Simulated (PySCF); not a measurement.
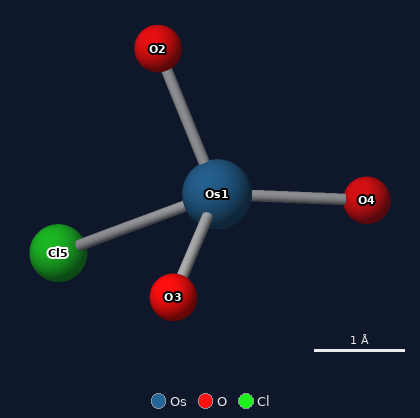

*The input geometry (ball-and-stick view, seen at a tilt; atoms are numbered from 1 in the order of the input). Sticks mark near contacts.*

Bond lengths as drawn: Cl–Os 2.40 Å and O–Os 1.74 to 1.77 Å.

**OsClO3 (charge −1): single-point calculation**

- system: OsClO3 (Os(O)3(Cl)-), charge −1, multiplicity 3
- method: UKS B3LYP, Os def2-SVP with ECP60, O def2-SVP, Cl def2-SVP; non-relativistic Hamiltonian with a scalar-relativistic core potential; density fitting (PySCF 2.14.0)

It belongs to a series of runs on one base structure; here: guess = smeared.

The input
```python
mol = gto.M(atom='''
Os     0.15432    -0.19701     0.05440
O      0.96464     1.07186     0.98319
O     -1.16953    -0.98301     0.92553
O      1.20413    -1.26036    -0.83254
Cl    -1.31438     1.35400    -1.04523''',
    basis={'Os': 'def2-SVP', 'O': 'def2-SVP', 'Cl': 'def2-SVP'},
    ecp={'Os': 'def2-SVP'},
    charge=-1, spin=2)
mf = dft.UKS(mol, xc='B3LYP')
mf.grids.atom_grid = (50, 194)  # f atoms: at least (60, 302), unpruned
mf = mf.density_fit()  # Os def2-universal-JKFIT, O def2-universal-JKFIT, Cl def2-universal-JKFIT
mf.conv_tol = 1e-08; mf.max_cycle = 55
mf.kernel(dm0)
```

The script is an equivalent of the set-up of the self-consistent field. The run itself was carried out by a driver, which started from the orbitals of the step before it where there was one and computed the further properties.

Hardware: 2 threads of Arm Neoverse V1, 24 GiB of memory available, shared host.

Command:
```bash
OMP_NUM_THREADS=2 python <driver script>
```

What the program printed
```
init E= -776.31786224117
  HOMO = -0.0155811677929  LUMO = 0.0690590825983  gap/eV = 2.30318
cycle= 1 E= -776.382701761284  delta_E= -0.0648  |g|= 0.0724  |ddm|= 0.476
  HOMO = -0.0322440959397  LUMO = 0.0694870397315  gap/eV = 2.76825
cycle= 2 E= -776.35061545292  delta_E= 0.0321  |g|= 0.294  |ddm|= 0.264
  HOMO = -0.0319044591309  LUMO = 0.0737021953059  gap/eV = 2.87370
cycle= 3 E= -776.385350552766  delta_E= -0.0347  |g|= 0.0119  |ddm|= 0.195
  HOMO = -0.0313959821569  LUMO = 0.0751759320752  gap/eV = 2.89997
cycle= 4 E= -776.385379958701  delta_E= -2.94e-05  |g|= 0.0115  |ddm|= 0.016
  HOMO = -0.0324206339314  LUMO = 0.074564915754  gap/eV = 2.91123
cycle= 5 E= -776.385415788932  delta_E= -3.58e-05  |g|= 0.00814  |ddm|= 0.0135
  HOMO = -0.0324320016564  LUMO = 0.0747886568457  gap/eV = 2.91762
cycle= 6 E= -776.385444968061  delta_E= -2.92e-05  |g|= 0.00128  |ddm|= 0.0064
  HOMO = -0.0322947142122  LUMO = 0.0749847861836  gap/eV = 2.91922
cycle= 7 E= -776.385447728067  delta_E= -2.76e-06  |g|= 0.000991  |ddm|= 0.00414
  HOMO = -0.0324142213659  LUMO = 0.0749340527008  gap/eV = 2.92110
cycle= 8 E= -776.385448642265  delta_E= -9.14e-07  |g|= 0.000419  |ddm|= 0.00197
  HOMO = -0.0323751513458  LUMO = 0.0749790085032  gap/eV = 2.92126
cycle= 9 E= -776.385448940694  delta_E= -2.98e-07  |g|= 0.000201  |ddm|= 0.0016
  HOMO = -0.0323821206912  LUMO = 0.0749735893584  gap/eV = 2.92130
cycle= 10 E= -776.385448957941  delta_E= -1.72e-08  |g|= 0.000218  |ddm|= 0.00039
  HOMO = -0.0323895688504  LUMO = 0.074967728219  gap/eV = 2.92134
cycle= 11 E= -776.38544898893  delta_E= -3.1e-08  |g|= 6.56e-05  |ddm|= 0.000336
  HOMO = -0.0323853253199  LUMO = 0.0749708427212  gap/eV = 2.92131
cycle= 12 E= -776.385448996689  delta_E= -7.76e-09  |g|= 2.57e-05  |ddm|= 0.000264
  HOMO = -0.0323909354031  LUMO = 0.0749661338523  gap/eV = 2.92133
```

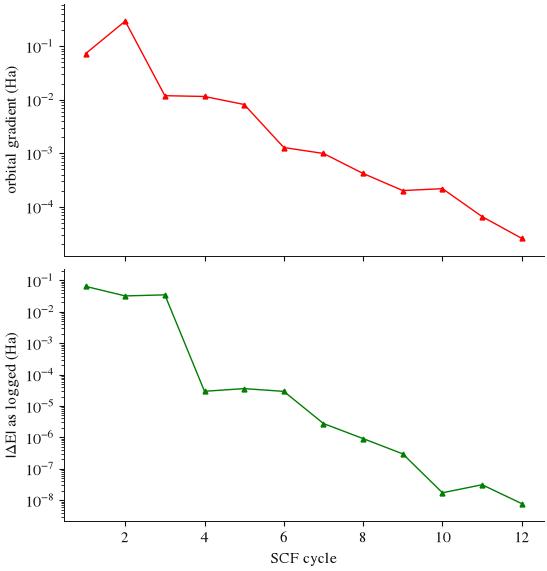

*Convergence of the self-consistent field: orbital gradient and size of the energy change against the SCF cycle.*

The residual comes down, with one marked jump up, by a factor of about 4, at step 2.

```
Extra cycle  E= -776.385448997658  delta_E= -9.69e-10  |g|= 4.85e-05  |ddm|= 0.000135
converged SCF energy = -776.385448997658  <S^2> = 2.0092637  2S+1 = 3.0061695
```

Summary

```tsv
quantity	value
outcome	converged
total energy	−776.385449 hartree
⟨S²⟩	2.009
largest force (length of the vector)	0.007 eV/Å
wall time	4.4 s (CPU time 8.9 s)
peak memory	2 GiB
```

Remarks

Settings chosen away from the usual ones: guess = smeared.
